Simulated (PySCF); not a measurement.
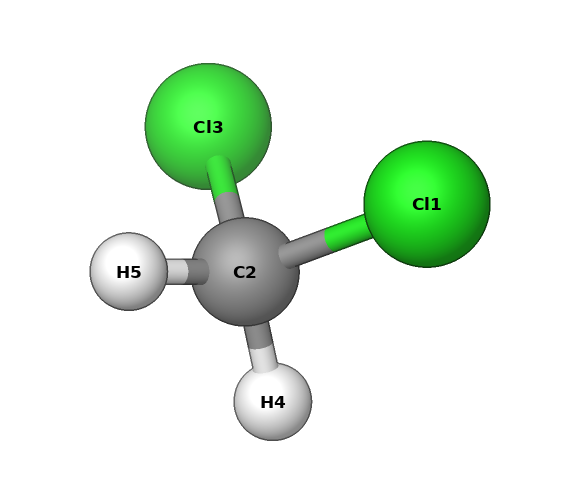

The geometry was computed by an optimisation with GFN2-xTB. No frequency run is at hand to confirm it as a minimum. Method: B3LYP/pcJ-1 indirect spin-spin coupling, non-relativistic, gas phase (PySCF 2.14.0). Isotopes: 13C, 1H.

Give the spin–spin coupling constants of these pairs, with the number of bonds between them: C2/H5, C2/H4, H4/H5.

| pair | bonds apart | J (Hz) |
| --- | --- | --- |
| C2, H5 | 1 | 186.2 |
| C2, H4 | 1 | 186.3 |
| H4, H5 | 2 | −6.3 |

The B3LYP/pcJ-1 indirect spin-spin coupling run behind this (5 atoms in its input) took 7.4 s of wall time on one thread (processor not recorded).
